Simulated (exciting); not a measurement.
## Electron–core-hole interaction in the S K spectrum of Mo2SeS3

Aim: the S K absorption edge of Mo2SeS3 with the electron–hole interaction treated explicitly, and what each term of the kernel does.

Calculated with exciting sodium; X-ray absorption, core-level Bethe-Salpeter equation, exchange and statically screened direct term, Tamm-Dancoff, all-electron LAPW+lo LDA.

## (1) The structure

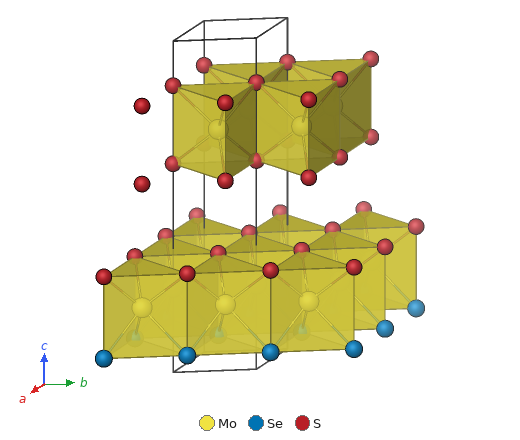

The cell as given, slightly off an axis (molybdenum yellow, selenium blue, sulfur red). 2×2×1 cells are drawn. Bonds to atoms that aren't drawn are left out. Some periodic images of atoms are drawn too.

Coordinates:

```
Mo Se S
1.0
     3.21728    0.00000    0.00000
    -1.60864    2.78625    0.00000
     0.00000    0.00000   13.09157
Mo Se S
2 1 3
Direct
  0.00000 0.00000 0.25673
  0.33333 0.66667 0.74772
  0.33333 0.66667 0.12667
  0.33333 0.66667 0.37353
  0.00000 0.00000 0.62992
  0.00000 0.00000 0.86545
```

Differences between curves are given as r.m.s. difference over r.m.s. height.

## (2) Ground state

The species files are the program's own, with muffin-tin radii set in the input.

File input.xml:

```
<input>
  <title>Mo2SeS3</title>
  <structure speciespath="." autormt="false" epslat="1.0e-5">
    <crystal>
      <basevect>6.0797838006 0.0000000000 0.0000000000</basevect>
      <basevect>-3.0398919004 5.2652472209 0.0000000000</basevect>
      <basevect>0.0000000000 0.0000000000 24.7394736165</basevect>
    </crystal>
    <species speciesfile="Mo.xml" rmt="2.240">
      <atom coord="0.0000000000 0.0000000000 0.2567303400"/>
      <atom coord="0.3333333333 0.6666666667 0.7477152400"/>
    </species>
    <species speciesfile="Se.xml" rmt="2.300">
      <atom coord="0.3333333333 0.6666666667 0.1266664500"/>
    </species>
    <species speciesfile="S.xml" rmt="2.170">
      <atom coord="0.3333333333 0.6666666667 0.3735260600"/>
      <atom coord="0.0000000000 0.0000000000 0.6299167400"/>
      <atom coord="0.0000000000 0.0000000000 0.8654451600"/>
    </species>
  </structure>
  <groundstate do="fromscratch" xctype="LDA_PW" ngridk="6 6 1" rgkmax="7" gmaxvr="14" nempty="8" swidth="0.001" maxscl="100" epsengy="1e-5"/>
</input>
```

On the command line:

```bash
> OMP_NUM_THREADS=1 mpirun -n 4 exciting
```

The log of the run:

```text
EXCITING SODIUM started
********************************************************************************
* Ground-state run starting from atomic densities                              *
********************************************************************************
+ Starting initialization                                                      +
 Lattice vectors (cartesian) :
      6.0797838006      0.0000000000      0.0000000000
     -3.0398919004      5.2652472209      0.0000000000
      0.0000000000      0.0000000000     24.7394736165
 Reciprocal lattice vectors (cartesian) :
      1.0334553848      0.5966657446     -0.0000000000
      0.0000000000      1.1933314892      0.0000000000
      0.0000000000     -0.0000000000      0.2539740903
 Unit cell volume                           :     791.9492617975
 Brillouin zone volume                      :       0.3132147795
 Species :    1 (Mo)
     parameters loaded from                 :    Mo.xml
     name                                   :    molybdenum
     nuclear charge                         :     -42.00000000
     electronic charge                      :      42.00000000
     atomic mass                            :  174887.92120000
     muffin-tin radius                      :       2.24000000
     # of radial points in muffin-tin       :     400
     atomic positions (lattice) :
       1 :   0.66666667  0.33333333  0.13006389
       2 :   0.00000000  0.00000000  0.62104879
 Species :    2 (Se)
     parameters loaded from                 :    Se.xml
     name                                   :    selenium
     nuclear charge                         :     -34.00000000
     electronic charge                      :      34.00000000
     atomic mass                            :  143935.27480000
     muffin-tin radius                      :       2.30000000
     # of radial points in muffin-tin       :     350
     atomic positions (lattice) :
       1 :   0.00000000  0.00000000  0.00000000
 Species :    3 (S)
     parameters loaded from                 :    S.xml
     name                                   :    sulphur
     nuclear charge                         :     -16.00000000
     electronic charge                      :      16.00000000
     atomic mass                            :   58452.74216000
     muffin-tin radius                      :       2.17000000
     # of radial points in muffin-tin       :     300
     atomic positions (lattice) :
       1 :   0.00000000  0.00000000  0.24685961
       2 :   0.66666667  0.33333333  0.50325029
       3 :   0.66666667  0.33333333  0.73877871
 Total number of atoms per unit cell        :       6
 Spin treatment                             :    spin-unpolarised
 Number of Bravais lattice symmetries       :      24
 Number of crystal symmetries               :       6
 k-point grid                               :       6    6    1
 Total number of k-points                   :      10
 k-point set is reduced with crystal symmetries
 R^MT_min * |G+k|_max (rgkmax)              :       7.00000000
 Species with R^MT_min                      :       3 (S)
 Maximum |G+k| for APW functions            :       3.22580645
 Maximum |G| for potential and density      :      14.00000000
 G-vector grid sizes                        :      30    30   120
 Total number of G-vectors                  :   36813
 Maximum angular momentum used for
     APW functions                          :       8
     computing H and O matrix elements      :       8
     potential and density                  :       8
     inner part of muffin-tin               :       2
 Total nuclear charge                       :    -166.00000000
 Total electronic charge                    :     166.00000000
 Total core charge                          :     104.00000000
 Total valence charge                       :      62.00000000
 Number of empty states                     :       8
 Total number of valence states             :      40
 Maximum Hamiltonian size                   :     517
 Maximum number of plane-waves              :     465
 Total number of local-orbitals             :      52
 Exchange-correlation type                  :       3
     Perdew-Wang, Phys. Rev. B 45, 13244 (1992)
 Smearing scheme                            :    Gaussian
 Smearing width                             :       0.00100000
 Using multisecant Broyden potential mixing
+ Ending initialization                                                        +
********************************************************************************
* Groundstate module started                                                   *
********************************************************************************
 Output level for this task is set to normal
+ Self-consistent loop started                                                 +
 Density and potential initialised from atomic data
+ SCF iteration number :    1                                                  +
 Total energy                               :    -11680.68547545
 _______________________________________________________________
 Fermi energy                               :         0.28022933
 Kinetic energy                             :     12090.94257361
 Coulomb energy                             :    -23374.62240765
 Exchange energy                            :      -382.37393362
 Correlation energy                         :       -14.63170780
 DOS at Fermi energy (states/Ha/cell)       :         0.00000000
 Electron charges :
     core                                   :       104.00000000
     core leakage                           :         0.00039125
     valence                                :        62.00000000
     interstitial                           :        11.72166561
     charge in muffin-tin spheres :
                  atom     1    Mo          :        38.75475782
                  atom     2    Mo          :        38.62732133
                  atom     3    Se          :        32.47737970
                  atom     4     S          :        14.82058265
                  atom     5     S          :        14.79932321
                  atom     6     S          :        14.79896969
     total charge in muffin-tins            :       154.27833439
     total charge                           :       166.00000000
 Estimated fundamental gap                  :         0.03423233
        valence-band maximum at    1      0.0000  0.0000  0.0000
     conduction-band minimum at    7      0.1667  0.1667  0.0000
[... further iterations ...]
| Convergence targets achieved. Performing final SCF iteration                 +
 Total energy                               :    -11712.16050397
 _______________________________________________________________
 Fermi energy                               :         0.24950939
 Kinetic energy                             :     12067.64012085
 Coulomb energy                             :    -23382.30120000
 Exchange energy                            :      -382.85423799
 Correlation energy                         :       -14.64518684
 DOS at Fermi energy (states/Ha/cell)       :         0.00000000
 Electron charges :
     core                                   :       104.00000000
     core leakage                           :         0.00039017
     valence                                :        62.00000000
     interstitial                           :        11.55520708
     charge in muffin-tin spheres :
                  atom     1    Mo          :        39.38151175
                  atom     2    Mo          :        39.36569723
                  atom     3    Se          :        32.28435279
                  atom     4     S          :        14.47688966
                  atom     5     S          :        14.46515023
                  atom     6     S          :        14.47119125
     total charge in muffin-tins            :       154.44479292
     total charge                           :       166.00000000
 Estimated fundamental gap                  :         0.02822051
        valence-band maximum at    1      0.0000  0.0000  0.0000
     conduction-band minimum at   10      0.3333  0.3333  0.0000
+ Self-consistent loop stopped                                                 +
 STATE.OUT is written
********************************************************************************
* Groundstate module stopped                                                   *
********************************************************************************
 Total time spent (seconds)                 :        90.97
| EXCITING SODIUM stopped                                                      =
```

The job ended after 93 s (4 MPI ranks of Intel Xeon at 2.70GHz, shared host).

The mesh shows a gap of 0.77 eV. Core levels (Dirac, from the valence top):

```csv
atom,level,energy (eV)
S,1s1/2,-2390.8
S,2s1/2,-204.6
S,2p1/2,-151.2
S,2p3/2,-149.9
```

## (3) A richer basis for the empty states

Each species file gets more local orbitals, built from u and its energy derivative at 0.15 Ha and u at 0.9 Ha.

input.xml is that of step 2.

File SPECIES.xml, added lines:

```
<lo l="L">  <!-- L = 0, 1, 2 -->
  <wf matchingOrder="0" trialEnergy="0.1500" searchE="false"/>
  <wf matchingOrder="1" trialEnergy="0.1500" searchE="false"/>
  <wf matchingOrder="0" trialEnergy="0.9000" searchE="false"/>
</lo>
```

On the command line:

```bash
> OMP_NUM_THREADS=1 mpirun -n 4 exciting
```

The log of the run:

```text
EXCITING SODIUM started
********************************************************************************
* Ground-state run starting from atomic densities                              *
********************************************************************************
+ Starting initialization                                                      +
[... lattice and species ...]
 Spin treatment                             :    spin-unpolarised
 Number of Bravais lattice symmetries       :      24
[...]
valence-band maximum at    1      0.0000  0.0000  0.0000
     conduction-band minimum at   10      0.3333  0.3333  0.0000
+ Self-consistent loop stopped                                                 +
 STATE.OUT is written
********************************************************************************
* Groundstate module stopped                                                   *
********************************************************************************
 Total time spent (seconds)                 :        91.10
| EXCITING SODIUM stopped                                                      =
[key lines of the parts left out:]
Total energy                               :    -11712.16331216
Fermi energy                               :         0.24993166
```

Wall time 93 s (4 MPI ranks).

Against the first ground state the total energy moves by -13 meV an atom and the gap by 0.00 eV.

[end of part 1 of 3]

[Banner, clock and machine lines of the logs are left out without a mark of their own.]

[Logs are printed without paths, hosts, clocks, repeated set-up lines and the standing remarks that a program may print on its own settings, such as how far it seeks lower states.]

[Hosts, paths, dates, database ids (printed as entryN), source tags and the programs' standing remarks are cut or masked in the printed files.]
